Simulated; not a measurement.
# Molecular dynamics, with input and output: TaPH$_{3}$Cl$_{2}$F$_{3}$ (part 1 of 5)

System: TaPH$_{3}$Cl$_{2}$F$_{3}$.
Method: RKS PBE-D4/def2-SVP.

It belongs to a series of runs on one base structure; here: dynamics from the highest image of the converged band. Figures and captions count atoms from 1; the log counts them from 0 in places.

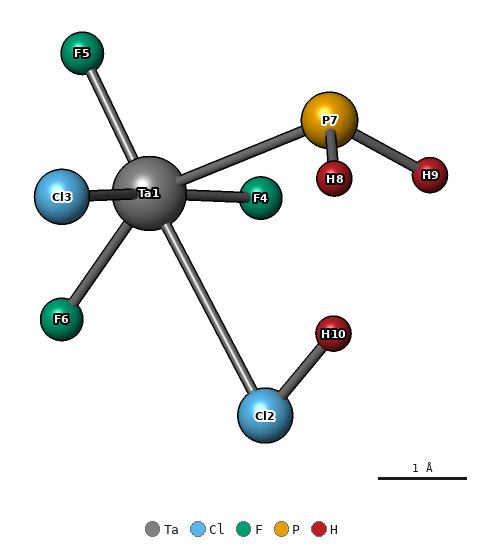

The starting structure (ball-and-stick view, seen at a tilt; atoms are numbered from 1 in the order of the input). Sticks mark near contacts. Bond lengths as drawn: Cl–H 1.32 Å, Cl–Ta 2.34 to 2.97 Å, F–Ta 1.86 to 1.89 Å, H–P 1.43 to 1.44 Å and P–Ta 2.59 Å.

Input:
```yaml
crystal:
  periodic: [false, false, false]
  atoms:
    - { symbol: Ta, position_ang: [-0.244718, 0.280157, 0.345813] }
    - { symbol: Cl, position_ang: [2.644088, -0.397175, 0.256812] }
    - { symbol: Cl, position_ang: [-0.215091, -0.415351, 2.575158] }
    - { symbol: F, position_ang: [0.176746, 1.145668, -1.285377] }
    - { symbol: F, position_ang: [-2.045938, 0.757013, 0.313105] }
    - { symbol: F, position_ang: [-0.043241, -1.454577, -0.373517] }
    - { symbol: P, position_ang: [0.842686, 2.424405, 1.302834] }
    - { symbol: H, position_ang: [1.735401, 2.067441, 2.366066] }
    - { symbol: H, position_ang: [1.840474, 2.843032, 0.358101] }
    - { symbol: H, position_ang: [2.612295, 0.829188, 0.755806] }
basis:
  gaussian: { orbitals: def2-SVP }
hamiltonian:
  xc: pbe
  dispersion: d4
md:
  timestep: 0.5
  n_steps: 200
  ensemble: nve
  temperature: 100.0
  initial_velocities: maxwell_boltzmann
  seed: 10216
```

Machine: 4 threads of Arm Neoverse V1, 24 GiB of memory available, shared host.

Run as:
```bash
dft run input.yaml --threads 4 --pin off --max-ram 5120MiB --backend cpu --events-out ev --progress --plain --runs-dir out
```

Log:
```
Engine: dft, aarch64-unknown-linux-gnu
Functional definition: PBE
  parameter kappa = 0.804
  parameter beta = 0.06672455060314922
  exchange = pbe_x(kappa = kappa, mu = beta*pi^2/3)
  correlation = pbe_c(beta = beta)
1519 factors; their error is unknown
mean field evaluation 1: about -44047.9618 eV, gradient 6.0e1 eV
mean field evaluation 2: about -43937.5139 eV, gradient 2.6e2 eV
mean field evaluation 4: about -44053.1674 eV, gradient 2.7e1 eV
mean field evaluation 8: about -44054.4174 eV, gradient 3.4e-1 eV
mean field evaluation 16: about -44054.3376 eV, gradient 1.0e-3 eV
mean field -44054.33759576 eV, -1618.9670455415 hartree, gradient 5.0e-5 eV, S^2 0.000000; 0 other end points of the search recorded, 0 dependent functions left out
the calculation of the forces begins
reference -44054.33765795 eV, -1618.9670478269 hartree; 46, 46 occupied and 97, 97 virtual orbitals, 1519 factors
md step     0: t =     0.00 fs  T =   100.0 K  F+E_penalty+E_count = -44054.65683878 eV  E_kin = 0.103408 eV  conserved = -44054.55343078 eV  (32 SCF iters)
these checks for a lower state are left out or cut short: starts, cluster_reference, orbital_swaps, neighbouring_geometries, increment
1519 factors; their error is unknown
mean field -44054.33708988 eV, -1618.9670269510 hartree, gradient 2.0e-5 eV, S^2 0.000000; 0 other end points of the search recorded, 0 dependent functions left out
the calculation of the forces begins
reference -44054.33715206 eV, -1618.9670292361 hartree; 46, 46 occupied and 97, 97 virtual orbitals, 1519 factors
md step     1: t =     0.50 fs  T =    99.6 K  F+E_penalty+E_count = -44054.65642892 eV  E_kin = 0.103001 eV  conserved = -44054.55342752 eV  (33 SCF iters)
[... from here on the SCF iterations and repeated set-up lines of each step are left out, up to the last step ...]
md step     2: t =     1.00 fs  T =    98.5 K  F+E_penalty+E_count = -44054.65524278 eV  E_kin = 0.101825 eV  conserved = -44054.55341807 eV  (33 SCF iters)
md step     3: t =     1.50 fs  T =    96.7 K  F+E_penalty+E_count = -44054.65343144 eV  E_kin = 0.100027 eV  conserved = -44054.55340424 eV  (32 SCF iters)
md step     4: t =     2.00 fs  T =    94.6 K  F+E_penalty+E_count = -44054.65121388 eV  E_kin = 0.097825 eV  conserved = -44054.55338884 eV  (33 SCF iters)
md step     5: t =     2.50 fs  T =    92.3 K  F+E_penalty+E_count = -44054.64883569 eV  E_kin = 0.095461 eV  conserved = -44054.55337442 eV  (32 SCF iters)
md step     6: t =     3.00 fs  T =    90.1 K  F+E_penalty+E_count = -44054.64652715 eV  E_kin = 0.093164 eV  conserved = -44054.55336338 eV  (33 SCF iters)
md step     7: t =     3.50 fs  T =    88.1 K  F+E_penalty+E_count = -44054.64446536 eV  E_kin = 0.091108 eV  conserved = -44054.55335715 eV  (33 SCF iters)
md step     8: t =     4.00 fs  T =    86.4 K  F+E_penalty+E_count = -44054.64274802 eV  E_kin = 0.089391 eV  conserved = -44054.55335688 eV  (33 SCF iters)
md step     9: t =     4.50 fs  T =    85.1 K  F+E_penalty+E_count = -44054.64137935 eV  E_kin = 0.088017 eV  conserved = -44054.55336232 eV  (32 SCF iters)
md step    10: t =     5.00 fs  T =    84.0 K  F+E_penalty+E_count = -44054.64027304 eV  E_kin = 0.086901 eV  conserved = -44054.55337234 eV  (33 SCF iters)
md step    11: t =     5.50 fs  T =    83.1 K  F+E_penalty+E_count = -44054.63926973 eV  E_kin = 0.085885 eV  conserved = -44054.55338503 eV  (32 SCF iters)
md step    12: t =     6.00 fs  T =    82.0 K  F+E_penalty+E_count = -44054.63816732 eV  E_kin = 0.084769 eV  conserved = -44054.55339800 eV  (33 SCF iters)
md step    13: t =     6.50 fs  T =    80.6 K  F+E_penalty+E_count = -44054.63676013 eV  E_kin = 0.083351 eV  conserved = -44054.55340885 eV  (33 SCF iters)
md step    14: t =     7.00 fs  T =    78.8 K  F+E_penalty+E_count = -44054.63487958 eV  E_kin = 0.081465 eV  conserved = -44054.55341474 eV  (32 SCF iters)
md step    15: t =     7.50 fs  T =    76.4 K  F+E_penalty+E_count = -44054.63243298 eV  E_kin = 0.079019 eV  conserved = -44054.55341427 eV  (33 SCF iters)
md step    16: t =     8.00 fs  T =    73.5 K  F+E_penalty+E_count = -44054.62942806 eV  E_kin = 0.076021 eV  conserved = -44054.55340696 eV  (33 SCF iters)
md step    17: t =     8.50 fs  T =    70.2 K  F+E_penalty+E_count = -44054.62598069 eV  E_kin = 0.072587 eV  conserved = -44054.55339367 eV  (33 SCF iters)
md step    18: t =     9.00 fs  T =    66.7 K  F+E_penalty+E_count = -44054.62230081 eV  E_kin = 0.068924 eV  conserved = -44054.55337661 eV  (32 SCF iters)
md step    19: t =     9.50 fs  T =    63.1 K  F+E_penalty+E_count = -44054.61865752 eV  E_kin = 0.065299 eV  conserved = -44054.55335892 eV  (33 SCF iters)
md step    20: t =    10.00 fs  T =    59.9 K  F+E_penalty+E_count = -44054.61532942 eV  E_kin = 0.061985 eV  conserved = -44054.55334405 eV  (32 SCF iters)
md step    21: t =    10.50 fs  T =    57.3 K  F+E_penalty+E_count = -44054.61255023 eV  E_kin = 0.059215 eV  conserved = -44054.55333502 eV  (32 SCF iters)
md step    22: t =    11.00 fs  T =    55.2 K  F+E_penalty+E_count = -44054.61046212 eV  E_kin = 0.057129 eV  conserved = -44054.55333358 eV  (32 SCF iters)
md step    23: t =    11.50 fs  T =    53.9 K  F+E_penalty+E_count = -44054.60908835 eV  E_kin = 0.055749 eV  conserved = -44054.55333981 eV  (32 SCF iters)
md step    24: t =    12.00 fs  T =    53.2 K  F+E_penalty+E_count = -44054.60833180 eV  E_kin = 0.054980 eV  conserved = -44054.55335212 eV  (33 SCF iters)
md step    25: t =    12.50 fs  T =    52.8 K  F+E_penalty+E_count = -44054.60799957 eV  E_kin = 0.054632 eV  conserved = -44054.55336744 eV  (33 SCF iters)
md step    26: t =    13.00 fs  T =    52.7 K  F+E_penalty+E_count = -44054.60784840 eV  E_kin = 0.054466 eV  conserved = -44054.55338279 eV  (33 SCF iters)
md step    27: t =    13.50 fs  T =    52.5 K  F+E_penalty+E_count = -44054.60763671 eV  E_kin = 0.054242 eV  conserved = -44054.55339479 eV  (31 SCF iters)
md step    28: t =    14.00 fs  T =    52.0 K  F+E_penalty+E_count = -44054.60717501 eV  E_kin = 0.053774 eV  conserved = -44054.55340116 eV  (31 SCF iters)
md step    29: t =    14.50 fs  T =    51.2 K  F+E_penalty+E_count = -44054.60636141 eV  E_kin = 0.052960 eV  conserved = -44054.55340099 eV  (33 SCF iters)
md step    30: t =    15.00 fs  T =    50.1 K  F+E_penalty+E_count = -44054.60519690 eV  E_kin = 0.051802 eV  conserved = -44054.55339469 eV  (33 SCF iters)
md step    31: t =    15.50 fs  T =    48.7 K  F+E_penalty+E_count = -44054.60377955 eV  E_kin = 0.050396 eV  conserved = -44054.55338378 eV  (32 SCF iters)
md step    32: t =    16.00 fs  T =    47.3 K  F+E_penalty+E_count = -44054.60228088 eV  E_kin = 0.048910 eV  conserved = -44054.55337056 eV  (32 SCF iters)
md step    33: t =    16.50 fs  T =    46.0 K  F+E_penalty+E_count = -44054.60090990 eV  E_kin = 0.047552 eV  conserved = -44054.55335743 eV  (32 SCF iters)
md step    34: t =    17.00 fs  T =    45.0 K  F+E_penalty+E_count = -44054.59987323 eV  E_kin = 0.046526 eV  conserved = -44054.55334682 eV  (31 SCF iters)
md step    35: t =    17.50 fs  T =    44.5 K  F+E_penalty+E_count = -44054.59933692 eV  E_kin = 0.045996 eV  conserved = -44054.55334083 eV  (32 SCF iters)
md step    36: t =    18.00 fs  T =    44.5 K  F+E_penalty+E_count = -44054.59939586 eV  E_kin = 0.046055 eV  conserved = -44054.55334044 eV  (31 SCF iters)
md step    37: t =    18.50 fs  T =    45.2 K  F+E_penalty+E_count = -44054.60005633 eV  E_kin = 0.046710 eV  conserved = -44054.55334597 eV  (32 SCF iters)
md step    38: t =    19.00 fs  T =    46.3 K  F+E_penalty+E_count = -44054.60123174 eV  E_kin = 0.047875 eV  conserved = -44054.55335653 eV  (33 SCF iters)
md step    39: t =    19.50 fs  T =    47.8 K  F+E_penalty+E_count = -44054.60275444 eV  E_kin = 0.049384 eV  conserved = -44054.55337069 eV  (33 SCF iters)
md step    40: t =    20.00 fs  T =    49.3 K  F+E_penalty+E_count = -44054.60439993 eV  E_kin = 0.051014 eV  conserved = -44054.55338625 eV  (32 SCF iters)
md step    41: t =    20.50 fs  T =    50.8 K  F+E_penalty+E_count = -44054.60592213 eV  E_kin = 0.052521 eV  conserved = -44054.55340067 eV  (33 SCF iters)
md step    42: t =    21.00 fs  T =    51.9 K  F+E_penalty+E_count = -44054.60709391 eV  E_kin = 0.053682 eV  conserved = -44054.55341142 eV  (33 SCF iters)
md step    43: t =    21.50 fs  T =    52.5 K  F+E_penalty+E_count = -44054.60774704 eV  E_kin = 0.054331 eV  conserved = -44054.55341648 eV  (32 SCF iters)
md step    44: t =    22.00 fs  T =    52.6 K  F+E_penalty+E_count = -44054.60780391 eV  E_kin = 0.054389 eV  conserved = -44054.55341485 eV  (32 SCF iters)
md step    45: t =    22.50 fs  T =    52.1 K  F+E_penalty+E_count = -44054.60729418 eV  E_kin = 0.053888 eV  conserved = -44054.55340648 eV  (33 SCF iters)
md step    46: t =    23.00 fs  T =    51.2 K  F+E_penalty+E_count = -44054.60635233 eV  E_kin = 0.052959 eV  conserved = -44054.55339307 eV  (32 SCF iters)
md step    47: t =    23.50 fs  T =    50.1 K  F+E_penalty+E_count = -44054.60519246 eV  E_kin = 0.051815 eV  conserved = -44054.55337718 eV  (32 SCF iters)
md step    48: t =    24.00 fs  T =    49.0 K  F+E_penalty+E_count = -44054.60406599 eV  E_kin = 0.050704 eV  conserved = -44054.55336223 eV  (33 SCF iters)
md step    49: t =    24.50 fs  T =    48.2 K  F+E_penalty+E_count = -44054.60320864 eV  E_kin = 0.049857 eV  conserved = -44054.55335151 eV  (32 SCF iters)
md step    50: t =    25.00 fs  T =    47.8 K  F+E_penalty+E_count = -44054.60278896 eV  E_kin = 0.049442 eV  conserved = -44054.55334728 eV  (33 SCF iters)
md step    51: t =    25.50 fs  T =    47.9 K  F+E_penalty+E_count = -44054.60287157 eV  E_kin = 0.049521 eV  conserved = -44054.55335083 eV  (32 SCF iters)
md step    52: t =    26.00 fs  T =    48.4 K  F+E_penalty+E_count = -44054.60340170 eV  E_kin = 0.050041 eV  conserved = -44054.55336100 eV  (32 SCF iters)
md step    53: t =    26.50 fs  T =    49.2 K  F+E_penalty+E_count = -44054.60421915 eV  E_kin = 0.050844 eV  conserved = -44054.55337555 eV  (32 SCF iters)
md step    54: t =    27.00 fs  T =    50.0 K  F+E_penalty+E_count = -44054.60509413 eV  E_kin = 0.051703 eV  conserved = -44054.55339125 eV  (33 SCF iters)
md step    55: t =    27.50 fs  T =    50.6 K  F+E_penalty+E_count = -44054.60577820 eV  E_kin = 0.052373 eV  conserved = -44054.55340471 eV  (33 SCF iters)
md step    56: t =    28.00 fs  T =    50.9 K  F+E_penalty+E_count = -44054.60605739 eV  E_kin = 0.052644 eV  conserved = -44054.55341318 eV  (33 SCF iters)
md step    57: t =    28.50 fs  T =    50.7 K  F+E_penalty+E_count = -44054.60579566 eV  E_kin = 0.052381 eV  conserved = -44054.55341509 eV  (32 SCF iters)
md step    58: t =    29.00 fs  T =    49.9 K  F+E_penalty+E_count = -44054.60496046 eV  E_kin = 0.051550 eV  conserved = -44054.55341024 eV  (33 SCF iters)
md step    59: t =    29.50 fs  T =    48.6 K  F+E_penalty+E_count = -44054.60362651 eV  E_kin = 0.050227 eV  conserved = -44054.55339964 eV  (33 SCF iters)
md step    60: t =    30.00 fs  T =    47.0 K  F+E_penalty+E_count = -44054.60195983 eV  E_kin = 0.048574 eV  conserved = -44054.55338548 eV  (32 SCF iters)
md step    61: t =    30.50 fs  T =    45.3 K  F+E_penalty+E_count = -44054.60018541 eV  E_kin = 0.046815 eV  conserved = -44054.55337001 eV  (33 SCF iters)
md step    62: t =    31.00 fs  T =    43.7 K  F+E_penalty+E_count = -44054.59854807 eV  E_kin = 0.045192 eV  conserved = -44054.55335595 eV  (33 SCF iters)
md step    63: t =    31.50 fs  T =    42.5 K  F+E_penalty+E_count = -44054.59727081 eV  E_kin = 0.043925 eV  conserved = -44054.55334553 eV  (33 SCF iters)
md step    64: t =    32.00 fs  T =    41.8 K  F+E_penalty+E_count = -44054.59651913 eV  E_kin = 0.043179 eV  conserved = -44054.55334034 eV  (33 SCF iters)
md step    65: t =    32.50 fs  T =    41.6 K  F+E_penalty+E_count = -44054.59637584 eV  E_kin = 0.043035 eV  conserved = -44054.55334109 eV  (33 SCF iters)
md step    66: t =    33.00 fs  T =    42.0 K  F+E_penalty+E_count = -44054.59682938 eV  E_kin = 0.043482 eV  conserved = -44054.55334756 eV  (33 SCF iters)
md step    67: t =    33.50 fs  T =    43.0 K  F+E_penalty+E_count = -44054.59777735 eV  E_kin = 0.044419 eV  conserved = -44054.55335858 eV  (33 SCF iters)
md step    68: t =    34.00 fs  T =    44.2 K  F+E_penalty+E_count = -44054.59904484 eV  E_kin = 0.045673 eV  conserved = -44054.55337231 eV  (33 SCF iters)
md step    69: t =    34.50 fs  T =    45.5 K  F+E_penalty+E_count = -44054.60041501 eV  E_kin = 0.047029 eV  conserved = -44054.55338625 eV  (33 SCF iters)
md step    70: t =    35.00 fs  T =    46.7 K  F+E_penalty+E_count = -44054.60166812 eV  E_kin = 0.048270 eV  conserved = -44054.55339786 eV  (33 SCF iters)
md step    71: t =    35.50 fs  T =    47.6 K  F+E_penalty+E_count = -44054.60262274 eV  E_kin = 0.049218 eV  conserved = -44054.55340472 eV  (33 SCF iters)
md step    72: t =    36.00 fs  T =    48.1 K  F+E_penalty+E_count = -44054.60317247 eV  E_kin = 0.049767 eV  conserved = -44054.55340533 eV  (33 SCF iters)
md step    73: t =    36.50 fs  T =    48.3 K  F+E_penalty+E_count = -44054.60330999 eV  E_kin = 0.049911 eV  conserved = -44054.55339926 eV  (33 SCF iters)
md step    74: t =    37.00 fs  T =    48.1 K  F+E_penalty+E_count = -44054.60313295 eV  E_kin = 0.049745 eV  conserved = -44054.55338750 eV  (33 SCF iters)
md step    75: t =    37.50 fs  T =    47.8 K  F+E_penalty+E_count = -44054.60282786 eV  E_kin = 0.049455 eV  conserved = -44054.55337237 eV  (33 SCF iters)
md step    76: t =    38.00 fs  T =    47.7 K  F+E_penalty+E_count = -44054.60263336 eV  E_kin = 0.049276 eV  conserved = -44054.55335710 eV  (33 SCF iters)
md step    77: t =    38.50 fs  T =    47.8 K  F+E_penalty+E_count = -44054.60278948 eV  E_kin = 0.049444 eV  conserved = -44054.55334515 eV  (34 SCF iters)
md step    78: t =    39.00 fs  T =    48.5 K  F+E_penalty+E_count = -44054.60348367 eV  E_kin = 0.050144 eV  conserved = -44054.55333935 eV  (34 SCF iters)
md step    79: t =    39.50 fs  T =    49.8 K  F+E_penalty+E_count = -44054.60480628 eV  E_kin = 0.051465 eV  conserved = -44054.55334120 eV  (34 SCF iters)
md step    80: t =    40.00 fs  T =    51.6 K  F+E_penalty+E_count = -44054.60672720 eV  E_kin = 0.053377 eV  conserved = -44054.55335055 eV  (32 SCF iters)
md step    81: t =    40.50 fs  T =    53.9 K  F+E_penalty+E_count = -44054.60909898 eV  E_kin = 0.055734 eV  conserved = -44054.55336547 eV  (34 SCF iters)
md step    82: t =    41.00 fs  T =    56.4 K  F+E_penalty+E_count = -44054.61168672 eV  E_kin = 0.058304 eV  conserved = -44054.55338301 eV  (34 SCF iters)
md step    83: t =    41.50 fs  T =    58.8 K  F+E_penalty+E_count = -44054.61421568 eV  E_kin = 0.060816 eV  conserved = -44054.55339941 eV  (33 SCF iters)
md step    84: t =    42.00 fs  T =    60.9 K  F+E_penalty+E_count = -44054.61642681 eV  E_kin = 0.063015 eV  conserved = -44054.55341172 eV  (33 SCF iters)
md step    85: t =    42.50 fs  T =    62.6 K  F+E_penalty+E_count = -44054.61812512 eV  E_kin = 0.064707 eV  conserved = -44054.55341788 eV  (34 SCF iters)
md step    86: t =    43.00 fs  T =    63.6 K  F+E_penalty+E_count = -44054.61921255 eV  E_kin = 0.065795 eV  conserved = -44054.55341716 eV  (33 SCF iters)
md step    87: t =    43.50 fs  T =    64.1 K  F+E_penalty+E_count = -44054.61969958 eV  E_kin = 0.066289 eV  conserved = -44054.55341026 eV  (34 SCF iters)
md step    88: t =    44.00 fs  T =    64.1 K  F+E_penalty+E_count = -44054.61969494 eV  E_kin = 0.066296 eV  conserved = -44054.55339870 eV  (34 SCF iters)
md step    89: t =    44.50 fs  T =    63.8 K  F+E_penalty+E_count = -44054.61937910 eV  E_kin = 0.065994 eV  conserved = -44054.55338524 eV  (34 SCF iters)
md step    90: t =    45.00 fs  T =    63.4 K  F+E_penalty+E_count = -44054.61896508 eV  E_kin = 0.065593 eV  conserved = -44054.55337240 eV  (33 SCF iters)
md step    91: t =    45.50 fs  T =    63.1 K  F+E_penalty+E_count = -44054.61865761 eV  E_kin = 0.065295 eV  conserved = -44054.55336250 eV  (33 SCF iters)
md step    92: t =    46.00 fs  T =    63.1 K  F+E_penalty+E_count = -44054.61861522 eV  E_kin = 0.065258 eV  conserved = -44054.55335728 eV  (33 SCF iters)
md step    93: t =    46.50 fs  T =    63.4 K  F+E_penalty+E_count = -44054.61892180 eV  E_kin = 0.065564 eV  conserved = -44054.55335773 eV  (34 SCF iters)
md step    94: t =    47.00 fs  T =    64.0 K  F+E_penalty+E_count = -44054.61957108 eV  E_kin = 0.066207 eV  conserved = -44054.55336385 eV  (34 SCF iters)
md step    95: t =    47.50 fs  T =    64.9 K  F+E_penalty+E_count = -44054.62046648 eV  E_kin = 0.067092 eV  conserved = -44054.55337488 eV  (33 SCF iters)
md step    96: t =    48.00 fs  T =    65.8 K  F+E_penalty+E_count = -44054.62143537 eV  E_kin = 0.068047 eV  conserved = -44054.55338877 eV  (33 SCF iters)
md step    97: t =    48.50 fs  T =    66.6 K  F+E_penalty+E_count = -44054.62225817 eV  E_kin = 0.068855 eV  conserved = -44054.55340328 eV  (33 SCF iters)
md step    98: t =    49.00 fs  T =    67.0 K  F+E_penalty+E_count = -44054.62270567 eV  E_kin = 0.069290 eV  conserved = -44054.55341575 eV  (33 SCF iters)
md step    99: t =    49.50 fs  T =    66.9 K  F+E_penalty+E_count = -44054.62258141 eV  E_kin = 0.069157 eV  conserved = -44054.55342404 eV  (32 SCF iters)
md step   100: t =    50.00 fs  T =    66.1 K  F+E_penalty+E_count = -44054.62175939 eV  E_kin = 0.068334 eV  conserved = -44054.55342581 eV  (33 SCF iters)
md step   101: t =    50.50 fs  T =    64.6 K  F+E_penalty+E_count = -44054.62021377 eV  E_kin = 0.066793 eV  conserved = -44054.55342057 eV  (34 SCF iters)
md step   102: t =    51.00 fs  T =    62.5 K  F+E_penalty+E_count = -44054.61802864 eV  E_kin = 0.064620 eV  conserved = -44054.55340902 eV  (33 SCF iters)
md step   103: t =    51.50 fs  T =    60.0 K  F+E_penalty+E_count = -44054.61538723 eV  E_kin = 0.061994 eV  conserved = -44054.55339319 eV  (33 SCF iters)
md step   104: t =    52.00 fs  T =    57.2 K  F+E_penalty+E_count = -44054.61253939 eV  E_kin = 0.059163 eV  conserved = -44054.55337617 eV  (33 SCF iters)
md step   105: t =    52.50 fs  T =    54.5 K  F+E_penalty+E_count = -44054.60975309 eV  E_kin = 0.056392 eV  conserved = -44054.55336143 eV  (33 SCF iters)
md step   106: t =    53.00 fs  T =    52.1 K  F+E_penalty+E_count = -44054.60726001 eV  E_kin = 0.053908 eV  conserved = -44054.55335196 eV  (34 SCF iters)
md step   107: t =    53.50 fs  T =    50.1 K  F+E_penalty+E_count = -44054.60520837 eV  E_kin = 0.051859 eV  conserved = -44054.55334968 eV  (34 SCF iters)
md step   108: t =    54.00 fs  T =    48.6 K  F+E_penalty+E_count = -44054.60363408 eV  E_kin = 0.050279 eV  conserved = -44054.55335472 eV  (33 SCF iters)
```

The PBE-D4/def2-SVP dynamics run behind this (10 atoms in its input) took 7.7 min on 4 threads of Arm Neoverse V1. The machine was shared, so the time is rough. The program was a development build.
